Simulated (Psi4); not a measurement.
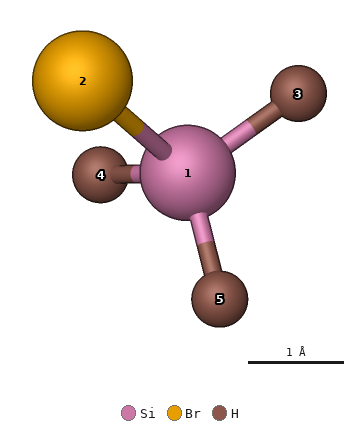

*The structure (ball-and-stick view, seen at a tilt; atoms are numbered from 1 in the order of the input).*

Property calculation of SiH3Br

SiH3Br, computed with SVWN-RPA/cc-pVDZ-DK, RKS, sfX2C (Psi4 1.11).

The geometry comes from this level: GFN2-xTB.

### The input (brh3si.py)
```python
import psi4

psi4.set_memory(1600000000)
psi4.set_num_threads(1)
psi4.set_output_file('psi4.out', False)

with open('brh3si.xyz') as f:
    atoms = ''.join(f.readlines()[2:])
m = psi4.geometry('0 1\n' + atoms + '')

psi4.set_options(dict(basis='cc-pVDZ-DK', reference='rks', scf_type='df', dft_radial_scheme='becke', diis_max_vecs=8, relativistic='x2c'))

result, w = psi4.energy('SVWN', return_wfn=True)
psi4.oeprop(w, 'WIBERG_LOWDIN_INDICES', 'DIPOLE', 'MBIS_CHARGES', 'NO_OCCUPATIONS', title='SVWN')
print(f'total energy {result:.8f} hartree = {result * 27.211386:.5f} eV')
```

### File brh3si.xyz
```
5
BrH3Si
Si    -0.001670     0.001880    -0.207420
Br     0.013160    -0.019750     2.002820
H      1.396060     0.010900    -0.606440
H     -0.707900     1.215780    -0.582090
H     -0.699650    -1.208820    -0.606880
```

Hardware: 1 thread of AMD EPYC (Zen 5), 192 GiB of memory available, shared host.

Launched with:
```bash
python brh3si.py
```

### The program's output
```
Psi4 1.11 release

Relativistic analytic gradients are not implemented yet, re-routing to finite differences.

   => Loading Basis Set <=

    Name: CC-PVDZ-DK
    Role: ORBITAL
    Keyword: BASIS

         ---------------------------------------------------------
                                   SCF
                              RKS Reference
                        1 Threads,   1525 MiB Core
         ---------------------------------------------------------

  ==> Geometry <==

    Molecular point group: c1
    Full point group: C1

    Geometry (in Angstrom), charge = 0, multiplicity = 1:

       Center              X                  Y                   Z               Mass
    ------------   -----------------  -----------------  -----------------  -----------------
         SI          -0.010588078507     0.015417644273    -1.576129218475    27.976926534650
         BR           0.004241921493    -0.006212355727     0.634110781525    78.918337600000
         H            1.387141921493     0.024437644273    -1.975149218475     1.007825032230
         H           -0.716818078507     1.229317644273    -1.950799218475     1.007825032230
         H           -0.708568078507    -1.195282355727    -1.975589218475     1.007825032230

  Running in c1 symmetry.

  Rotational constants: A =      2.84500  B =      0.14544  C =      0.14544 [cm^-1]
  Rotational constants: A =  85290.88951  B =   4360.05386  C =   4360.03769 [MHz]
  Nuclear repulsion =  152.061548320894701

  Charge       = 0
  Multiplicity = 1
  Electrons    = 52
  Nalpha       = 26
  Nbeta        = 26

  ==> Algorithm <==

  SCF Algorithm Type is DF.
  DIIS enabled.
  MOM disabled.
  Fractional occupation disabled.
  Guess Type is SAD.
  Energy threshold   = 1.00e-06
  Density threshold  = 1.00e-06
  Integral threshold = 1.00e-12

  ==> Primary Basis <==

  Basis Set: CC-PVDZ-DK
    Blend: CC-PVDZ-DK
    Number of shells: 28
    Number of basis functions: 60
    Number of Cartesian functions: 63
    Spherical Harmonics?: true
    Max angular momentum: 2

  ==> DFT Potential <==

   => LibXC <=

    Version 7.1.2

   => Composite Functional: SVWN <=

    Slater exchange
    Vosko, Wilk & Nusair (VWN5_RPA)

    Deriv               =              1
    GGA                 =          FALSE
    Meta                =          FALSE

    Exchange Hybrid     =          FALSE
    MP2 Hybrid          =          FALSE

   => Exchange Functionals <=

    1.0000         XC_LDA_X

   => Correlation Functionals <=

    1.0000   XC_LDA_C_VWN_RPA

   => LibXC Density Thresholds  <==

    XC_LDA_C_VWN_RPA:  1.00E-15
    XC_LDA_X:  1.00E-15

   => Molecular Quadrature <=

    Radial Scheme          =          BECKE
    Pruning Scheme         =           NONE
    Nuclear Scheme         =       TREUTLER

    Blocking Scheme        =         OCTREE
    BS radius alpha        =              1
    Pruning alpha          =              1
    Radial Points          =             75
    Spherical Points       =            302
    Total Points           =          95458
    Total Blocks           =            762
    Max Points             =            254
    Max Functions          =             60
    Weights Tolerance      =       1.00E-15

   => Loading Basis Set <=

    Name: (CC-PVDZ-DK AUX)
    Role: JKFIT
    Keyword: DF_BASIS_SCF

   => Loading Basis Set <=

    Name: (CC-PVDZ-DK AUX)
    Role: DECON
    Keyword: BASIS_RELATIVISTIC

  ==> Integral Setup <==

  DFHelper Memory: AOs need 0.014 GiB; user supplied 1.079 GiB.
  SCF_SUBTYPE=INCORE selected. In-core MEM_DF algorithm will be used.
  Using in-core AOs.

  ==> MemDFJK: Density-Fitted J/K Matrices <==

    J tasked:                   Yes
    K tasked:                    No
    wK tasked:                   No
    Memory [MiB]:              1104
    Algorithm:                 Core
    Schwarz Cutoff:           1E-12
    Mask sparsity (%):       0.0000
    Fitting Condition:        1E-10

   => Auxiliary Basis Set <=

  Basis Set: (CC-PVDZ-DK AUX)
    Blend: DEF2-UNIVERSAL-JKFIT
    Number of shells: 116
    Number of basis functions: 448
    Number of Cartesian functions: 586
    Spherical Harmonics?: true
    Max angular momentum: 5

  Cached 100.0% of DFT collocation blocks in 0.039 [GiB].

 OEINTS: Using relativistic (X2C) overlap, kinetic, and potential integrals.
         ------------------------------------------------------------
         Spin-Free X2C Integrals at the One-Electron Level (SFX2C-1e)
         ------------------------------------------------------------

  ==> X2C Options <==

    Computational Basis: CC-PVDZ-DK
    X2C Basis: (CC-PVDZ-DK AUX)
    The X2C Hamiltonian will be computed in the X2C Basis

    Comparing only 60 out of 139 elements of H_Dirac

    The 1-norm of |H_X2C - H_Dirac| is: 535.659292311929

    WARNING: The X2C and Dirac Hamiltonians have substatially different eigenvalues!
             This is probably caused by the recontraction of the basis set.

  Minimum eigenvalue in the overlap matrix is 1.0789093873E-02.
  Reciprocal condition number of the overlap matrix is 2.7968115406E-03.
    Using symmetric orthogonalization.

  ==> Pre-Iterations <==

  SCF Guess: Superposition of Atomic Densities via on-the-fly atomic UHF (no occupation information).

   -------------------------
    Irrep   Nso     Nmo
   -------------------------
     A         60      60
   -------------------------
    Total      60      60
   -------------------------

  ==> Iterations <==

                           Total Energy        Delta E     RMS |[F,P]|

   @DF-RKS iter SAD: -2892.75347091489903   -2.89275e+03   0.00000e+00
   @DF-RKS iter   1: -2894.00454733569813   -1.25108e+00   1.22336e-02 DIIS/ADIIS
   @DF-RKS iter   2: -2894.00528872813811   -7.41392e-04   1.18769e-02 DIIS/ADIIS
   @DF-RKS iter   3: -2894.22465573322188   -2.19367e-01   1.85045e-03 DIIS/ADIIS
   @DF-RKS iter   4: -2894.23465573504564   -1.00000e-02   5.37573e-04 DIIS/ADIIS
   @DF-RKS iter   5: -2894.23533045230761   -6.74717e-04   1.23950e-04 DIIS/ADIIS
   @DF-RKS iter   6: -2894.23536804321657   -3.75909e-05   1.82619e-05 DIIS
   @DF-RKS iter   7: -2894.23536902693013   -9.83714e-07   1.67105e-06 DIIS
   @DF-RKS iter   8: -2894.23536903308195   -6.15182e-09   3.79807e-07 DIIS
  Energy and wave function converged.

  ==> Post-Iterations <==

   Electrons on quadrature grid:
      Ntotal   =   52.0001165882 ; deviation = 1.166e-04

    Orbital Energies [Eh]
    ---------------------

    Doubly Occupied:

       1A   -487.949835     2A    -65.319345     3A    -63.527497
       4A    -56.105035     5A    -56.102275     6A    -56.102275
       7A     -8.681458     8A     -6.341267     9A     -6.331754
      10A     -6.331751    11A     -5.098433    12A     -3.517657
      13A     -3.513346    14A     -3.513346    15A     -2.438314
      16A     -2.435630    17A     -2.435628    18A     -2.428446
      19A     -2.428423    20A     -0.755099    21A     -0.525662
      22A     -0.360942    23A     -0.360912    24A     -0.350897
      25A     -0.273885    26A     -0.273850

    Virtual:

      27A     -0.062313    28A      0.002000    29A      0.002075
      30A      0.006675    31A      0.187018    32A      0.199231
      33A      0.199237    34A      0.231859    35A      0.231865
      36A      0.246633    37A      0.358737    38A      0.381441
      39A      0.381487    40A      0.456206    41A      0.476123
      42A      0.476198    43A      0.509739    44A      0.509762
      45A      0.583552    46A      0.647862    47A      0.647897
      48A      0.694189    49A      0.811962    50A      0.812066
      51A      1.007028    52A      1.129652    53A      1.328343
      54A      1.328634    55A      1.406492    56A      1.572863
      57A      1.572928    58A      1.759916    59A      1.906072
      60A      1.906101

    Final Occupation by Irrep:
              A
    DOCC [    26 ]
    NA   [    26 ]
    NB   [    26 ]

  @DF-RKS Final Energy: -2894.23536903308195

   => Energetics <=

    Nuclear Repulsion Energy =            152.0615483208947012
    One-Electron Energy =               -4330.1002322922195162
    Two-Electron Energy =                1395.0013131928524217
    DFT Exchange-Correlation Energy =    -111.1979982546097858
    Empirical Dispersion Energy =           0.0000000000000000
    VV10 Nonlocal Energy =                  0.0000000000000000
    Total Energy =                      -2894.2353690330819518

Computation Completed

Properties will be evaluated at   0.000000,   0.000000,   0.000000 [a0]

Properties computed using the SCF density matrix

 Multipole Moments:

 ------------------------------------------------------------------------------------
     Multipole            Electronic (a.u.)      Nuclear  (a.u.)        Total (a.u.)
 ------------------------------------------------------------------------------------

 L = 1.  Multiply by 2.5417464519 to convert [e a0] to [Debye]
 Dipole X            :          0.0673746           -0.0718286           -0.0044541
 Dipole Y            :         -0.1016892            0.1075018            0.0058126
 Dipole Z            :         10.2969063          -10.9102759           -0.6133696
 Magnitude           :                                                    0.6134133

 ------------------------------------------------------------------------------------

	total time  =          2 seconds =       0.03 minutes

Properties will be evaluated at   0.000000,   0.000000,   0.000000 [a0]

Properties computed using the SVWN density matrix

 Multipole Moments:

 ------------------------------------------------------------------------------------
     Multipole            Electronic (a.u.)      Nuclear  (a.u.)        Total (a.u.)
 ------------------------------------------------------------------------------------

 L = 1.  Multiply by 2.5417464519 to convert [e a0] to [Debye]
 Dipole X            :          0.0673746           -0.0718286           -0.0044541
 Dipole Y            :         -0.1016892            0.1075018            0.0058126
 Dipole Z            :         10.2969063          -10.9102759           -0.6133696
 Magnitude           :                                                    0.6134133

 ------------------------------------------------------------------------------------
  ==> Computing MBIS Charges <==

  Electron Count from Grid (Expected Number): 51.99948 (52.00000)
  Difference: -0.00052

  MBIS Charges: (a.u.)
   Center  Symbol  Z      Pop.       Charge
      1      SI   14   13.275856    0.724144
      2      BR   35   35.296168   -0.296168
      3       H    1    1.142343   -0.142343
      4       H    1    1.142596   -0.142596
      5       H    1    1.142519   -0.142519

  MBIS Dipoles: [e a0]
   Center  Symbol  Z        X           Y           Z
      1      SI   14   -0.001604    0.000578   -0.027415
      2      BR   35    0.002531   -0.004022    0.416503
      3       H    1    0.132033    0.000791   -0.027368
      4       H    1   -0.066762    0.114498   -0.025204
      5       H    1   -0.066019   -0.114361   -0.027582

  MBIS Quadrupoles: [e a0^2]
   Center  Symbol  Z      XX        XY        XZ        YY        YZ        ZZ
      1      SI   14   -7.6842    0.0018   -0.0011   -7.7054   -0.0010   -7.6616
      2      BR   35   -13.8706    0.0001    0.0026   -13.8713   -0.0027   -13.5860
      3       H    1   -0.8351    0.0001   -0.0025   -0.8670   -0.0001   -0.8580
      4       H    1   -0.8605   -0.0147    0.0012   -0.8438   -0.0019   -0.8588
      5       H    1   -0.8604    0.0144    0.0014   -0.8435    0.0023   -0.8586

  MBIS Octupoles: [e a0^3]
   Center  Symbol  Z      XXX       XXY       XXZ       XYY       XYZ       XZZ       YYY       YYZ       YZZ       ZZZ
      1      SI   14   -0.3484   -0.0024    0.1617    0.3019    0.0014    0.0007    0.0053    0.1793    0.0217   -1.7060
      2      BR   35    0.0143   -0.0071    0.7305    0.0003   -0.0004    0.0138   -0.0217    0.7335   -0.0204    3.6011
      3       H    1    0.1944   -0.0001    0.0022    0.1006    0.0002    0.0832    0.0022   -0.0062    0.0009   -0.0802
      4       H    1   -0.1387    0.0612   -0.0026   -0.0130   -0.0029   -0.0427    0.1905    0.0012    0.0738   -0.0750
      5       H    1   -0.1384   -0.0615   -0.0040   -0.0125    0.0035   -0.0421   -0.1909    0.0003   -0.0725   -0.0793

  MBIS Radial Moments:
   Center  Symbol  Z      [a0^2]      [a0^3]      [a0^4]
      1      SI   14   23.051111   65.191732   229.073367
      2      BR   35   41.327919   96.921975   285.440876
      3       H    1    2.560083    5.382484   13.513303
      4       H    1    2.563107    5.394327   13.560619
      5       H    1    2.562537    5.392558   13.554859

  MBIS Valence Widths: [a0]
   Center  Symbol  Z     Width
      1      SI   14    0.654999
      2      BR   35    0.553664
      3       H    1    0.438338
      4       H    1    0.438479
      5       H    1    0.438451

  MBIS Valence Charges: (a.u.)
   Center  Symbol  Z     Charge
      1      SI   14   -4.160297
      2      BR   35   -9.867382
      3       H    1   -1.142343
      4       H    1   -1.142596
      5       H    1   -1.142519

  Wiberg Bond Indices using Orthogonal Lowdin Orbitals:

  Irrep: 1 Size: 5 x 5

                 1                   2                   3                   4                   5

    1     0.00000000000000     1.41245259887678     0.99649972474005     0.99650822343660     0.99651254899149
    2     1.41245259887678     0.00000000000000     0.03237576674768     0.03236418520676     0.03235723224156
    3     0.99649972474005     0.03237576674768     0.00000000000000     0.01568740529315     0.01569050638759
    4     0.99650822343660     0.03236418520676     0.01568740529315     0.00000000000000     0.01569760092617
    5     0.99651254899149     0.03235723224156     0.01569050638759     0.01569760092617     0.00000000000000

  Atomic Valences:

 #  #
 Irrep: 1
      1:    4.401973096044928
      2:    1.509549783072780
      3:    1.060253403168478
      4:    1.060257414862678
      5:    1.060257888546817

  Natural Orbital Occupations:

  Total Occupations:
  HONO-2 :   24  A    2.000
  HONO-1 :   25  A    2.000
  HONO-0 :   26  A    2.000
  LUNO+0 :   27  A    0.000
  LUNO+1 :   28  A    0.000
  LUNO+2 :   29  A    0.000
  LUNO+3 :   30  A    0.000
```

### Standard output
```
total energy -2894.23536903 hartree = -78756.15580 eV
```

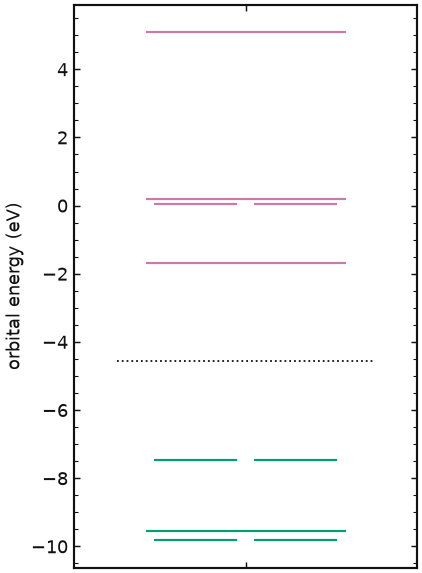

*Orbital energies near the frontier; the dotted line parts filled from empty levels, and levels within 0.02 eV of each other stand side by side.*

Highest filled −7.45 eV, lowest empty −1.70 eV, 5.75 eV apart.

### Results in brief

- outcome: converged
- total energy: −2894.235369 hartree
- basis functions: 60
- HOMO: −7.45 eV
- LUMO: −1.70 eV
- dipole moment: 1.56 D
- wall time: 8.7 s
- peak memory: 0.36 GiB

Settings chosen away from the usual ones: dft_radial_scheme set to becke; diis_max_vecs set to 8.
